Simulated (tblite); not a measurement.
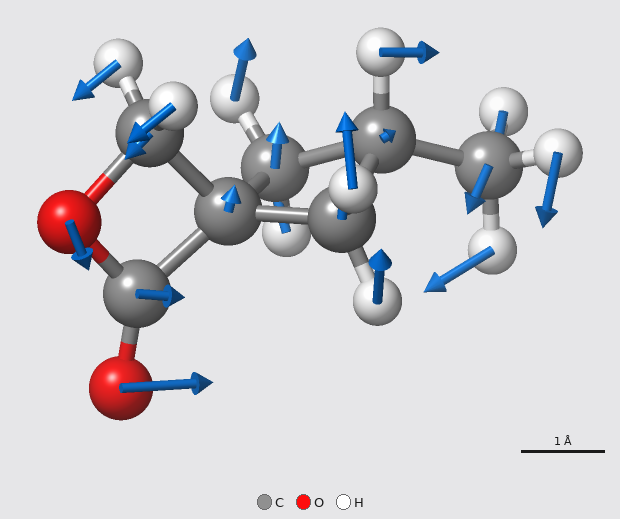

A relaxation of C7H10O2. The starting structure is drawn; blue arrows show the displacements, at their true length. The two geometries are superimposed by the best rigid fit.

A ball-and-stick model, seen at a tilt.

Method: tblite 0.8.0, GFN2-xTB geometry optimisation, gas phase. 

What happened in the run?

After 74 geometry steps the energy has fallen by 0.198 eV. The atom that moves furthest after the best rigid fit is an O atom (1.22 Å). Largest moves by element: O 1.22 Å, H 1.00 Å, C 0.66 Å. Among the contacts that change: C–H 1.119 → 1.091 Å, C–C 1.509 → 1.534 Å, C–O 1.464 → 1.441 Å, C–C 1.562 → 1.541 Å. Bond angles that change, for instance: C–C–C 114.7° → 123.9°, C–C–C 126.8° → 119.9°, C–C–C 126.3° → 119.9°. Groups turn about C–C by about 40°, C–C by about 40°, C–C by about 35°.

Run time: the GFN2-xTB geometry optimisation behind this (19 atoms in its input) took 0.5 s (wall time) on one thread of Arm Neoverse V1, with a peak memory of 0.18 GiB. The host was shared with other jobs.
